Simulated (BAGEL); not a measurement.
# UHF/3-21G (density fitting with cc-pvqz-jkfit) run of CHClGeNO (SMILES O=C=[N][GeH][Cl])

What is the vertical ionisation energy of CHClGeNO at UHF/3-21G (density fitting with cc-pvqz-jkfit)? 

The results are computed with BAGEL 1.2.2.

7 further runs of the same task are left out: 5 that didn't finish, 2 set aside as unsound or not needed.

**1. The system as given**

The species is CHClGeNO (6 atoms), meant as a doublet with charge 0. As SMILES, `O=C=[N][GeH][Cl]`. The coordinates come from a PBE0-D4/def2-TZVP relaxation. This is one conformer, not always the lowest.

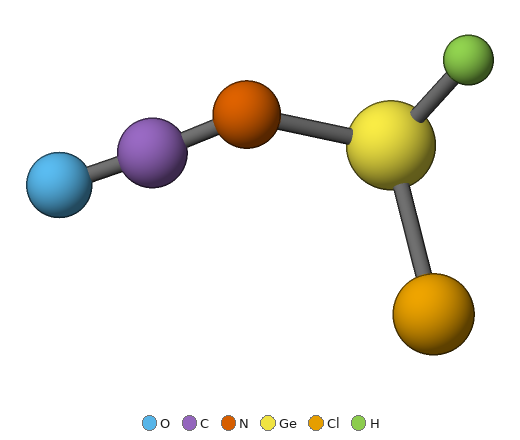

The structure, seen from a chosen angle (oxygen blue, carbon purple, nitrogen orange, germanium yellow, chlorine amber, hydrogen green).

**2. The energy at UHF/3-21G (density fitting with cc-pvqz-jkfit)**

input.json

```json
{ "bagel" : [

{
  "title" : "molecule",
  "basis" : "3-21g",
  "df_basis" : "cc-pvqz-jkfit",
  "angstrom" : "true",
  "geometry" : [
    { "atom" : "O", "xyz" : [       0.024100,      -1.617100,      -2.245100 ] },
    { "atom" : "C", "xyz" : [      -0.242900,      -1.020000,      -1.284700 ] },
    { "atom" : "N", "xyz" : [      -0.575200,      -0.454300,      -0.273000 ] },
    { "atom" : "Ge", "xyz" : [      -0.153300,       1.067300,       0.651100 ] },
    { "atom" : "Cl", "xyz" : [       1.946900,       0.976200,       1.132800 ] },
    { "atom" : "H", "xyz" : [      -0.957700,       0.983900,       1.972700 ] }
  ]
},

{
  "title" : "uhf",
  "nopen" : 1
},

{
  "title" : "print",
  "file" : "orbitals.molden",
  "orbitals" : "true"
}

]}
```

Started as:

```sh
BAGEL_NUM_THREADS=1 BAGEL input.json > input.out
```

Output:

```text
* using 1 threads per process

  ===============================================================
  ===============================================================

  *** Geometry ***

  { "atom" : "O", "xyz" : [      0.045542,     -3.055876,     -4.242624 ] },
  { "atom" : "C", "xyz" : [     -0.459014,     -1.927521,     -2.427731 ] },
  { "atom" : "N", "xyz" : [     -1.086970,     -0.858503,     -0.515895 ] },
  { "atom" : "Ge", "xyz" : [     -0.289695,      2.016905,      1.230401 ] },
  { "atom" : "Cl", "xyz" : [      3.679108,      1.844751,      2.140682 ] },
  { "atom" : "H", "xyz" : [     -1.809791,      1.859302,      3.727863 ] },

  Number of auxiliary basis functions:      735

  Since a DF basis is specified, we compute 2- and 3-index integrals:
    o Being stored without compression. Storage requirement is 0.024 GB

  Number of basis functions:       64
  Number of electrons      :       71

    * METHOD: MOLECULE                             0.70

  *** Open-shell HF ***

  === Nuclear Repulsion ===
   387.0203447489

      * DIIS with orbital gradients will be used.

  === UHF iteration (3-21g) ===
      0      -2689.35143673          0.04007836           0.32
      1      -2689.46183441          0.02686692           0.30
      2      -2689.48932163          0.01856750           0.37
      3      -2689.51132283          0.00164984           0.36
      4      -2689.51169548          0.00066475           0.29
      5      -2689.51185387          0.00019664           0.30
      6      -2689.51188224          0.00008393           0.29
      7      -2689.51189197          0.00004027           0.47
      8      -2689.51189713          0.00001182           0.30
      9      -2689.51189797          0.00000686           0.35
     10      -2689.51189836          0.00000367           0.29
     11      -2689.51189846          0.00000186           0.29
     12      -2689.51189851          0.00000085           0.30
     13      -2689.51189853          0.00000055           0.29
     14      -2689.51189854          0.00000035           0.29
     15      -2689.51189855          0.00000025           0.30
     16      -2689.51189855          0.00000016           0.29
     17      -2689.51189855          0.00000009           0.29
     18      -2689.51189855          0.00000004           0.29
     19      -2689.51189855          0.00000002           0.30
     20      -2689.51189855          0.00000001           0.30
     21      -2689.51189855          0.00000001           0.29
    * SCF iteration converged.

    * S^2 (UHF) is 0.7551

    * Permanent dipole moment:
           (    1.000470,    -0.950060,    -0.206020) a.u.

    * METHOD: UHF                                  7.23

    * METHOD: PRINT                                0.01

  ===============================================================
```

Run time: 8.4 s. Hardware: 1 thread of Intel Xeon Platinum 8259CL at 2.50GHz (Skylake/Cascade Lake), shared host; peak memory 0.15 GiB.

**3. The singlet cation, same level**

hf.json

```json
{ "bagel": [

{
  "title": "molecule",
  "basis": "3-21g",
  "df_basis": "cc-pvqz-jkfit",
  "angstrom": true,
  "geometry": [
    { "atom": "O", "xyz": [    0.024100,   -1.617100,   -2.245100 ] },
    { "atom": "C", "xyz": [   -0.242900,   -1.020000,   -1.284700 ] },
    { "atom": "N", "xyz": [   -0.575200,   -0.454300,   -0.273000 ] },
    { "atom": "Ge", "xyz": [   -0.153300,    1.067300,    0.651100 ] },
    { "atom": "Cl", "xyz": [    1.946900,    0.976200,    1.132800 ] },
    { "atom": "H", "xyz": [   -0.957700,    0.983900,    1.972700 ] }
  ]
},
{ "title": "hf", "charge": 1 },
{ "title": "print", "file": "orbitals.molden", "orbitals": true }

]}
```

Started as:

```sh
BAGEL_NUM_THREADS=1 BAGEL hf.json > hf.out
```

Output:

```text
* using 1 threads per process

  ===============================================================
  ===============================================================

  *** Geometry ***

  { "atom" : "O", "xyz" : [      0.045542,     -3.055876,     -4.242624 ] },
  { "atom" : "C", "xyz" : [     -0.459014,     -1.927521,     -2.427731 ] },
  { "atom" : "N", "xyz" : [     -1.086970,     -0.858503,     -0.515895 ] },
  { "atom" : "Ge", "xyz" : [     -0.289695,      2.016905,      1.230401 ] },
  { "atom" : "Cl", "xyz" : [      3.679108,      1.844751,      2.140682 ] },
  { "atom" : "H", "xyz" : [     -1.809791,      1.859302,      3.727863 ] },

  Number of auxiliary basis functions:      735

  Since a DF basis is specified, we compute 2- and 3-index integrals:
    o Being stored without compression. Storage requirement is 0.024 GB

  Number of basis functions:       64
  Number of electrons      :       71

    * METHOD: MOLECULE                             0.69

  *** RHF ***

  === Nuclear Repulsion ===
   387.0203447489

      * DIIS with orbital gradients will be used.

  === RHF iteration (3-21g) ===
      0      -2688.95936252          0.02158724           0.19
      1      -2689.08879930          0.01719494           0.15
      2      -2689.17025697          0.00256968           0.15
      3      -2689.17251801          0.00126554           0.14
      4      -2689.17319125          0.00022045           0.14
      5      -2689.17325083          0.00010048           0.14
      6      -2689.17326417          0.00005066           0.18
      7      -2689.17326952          0.00001641           0.15
      8      -2689.17327000          0.00000865           0.14
      9      -2689.17327009          0.00000575           0.19
     10      -2689.17327013          0.00000287           0.19
     11      -2689.17327014          0.00000119           0.14
     12      -2689.17327014          0.00000051           0.14
     13      -2689.17327014          0.00000026           0.15
     14      -2689.17327014          0.00000012           0.15
     15      -2689.17327014          0.00000008           0.15
     16      -2689.17327014          0.00000005           0.15
     17      -2689.17327014          0.00000003           0.15
     18      -2689.17327014          0.00000001           0.15
     19      -2689.17327014          0.00000001           0.14
    * SCF iteration converged.

    * Permanent dipole moment:
           (    1.281828,    -1.601477,    -0.338111) a.u.

    * METHOD: HF                                   3.46

    * METHOD: PRINT                                0.02

  ===============================================================
```

Wall time 4.5 s (1 thread of Intel Xeon Platinum 8259CL at 2.50GHz (Skylake/Cascade Lake), shared host); peak memory 0.15 GiB.

**4. Results**

Level: UHF/3-21G (density fitting with cc-pvqz-jkfit).

| quantity | value |
| --- | --- |
| doublet CHClGeNO: total energy | -2689.51190 Eh |
| doublet CHClGeNO: dipole moment | 3.55 D |
| doublet CHClGeNO: ⟨S²⟩ | 0.755 |
| singlet cation: total energy | -2689.17327 Eh |
| singlet cation: HOMO energy | -17.72 eV |
| singlet cation: LUMO energy | -8.40 eV |
| singlet cation: HOMO–LUMO gap | 9.32 eV |
| vertical ionisation energy (to the singlet cation) | 9.215 eV |

In words: Removing an electron at fixed nuclei costs 9.21 eV (212 kcal/mol). Only the singlet of the ionised species was computed; a triplet could lie lower.
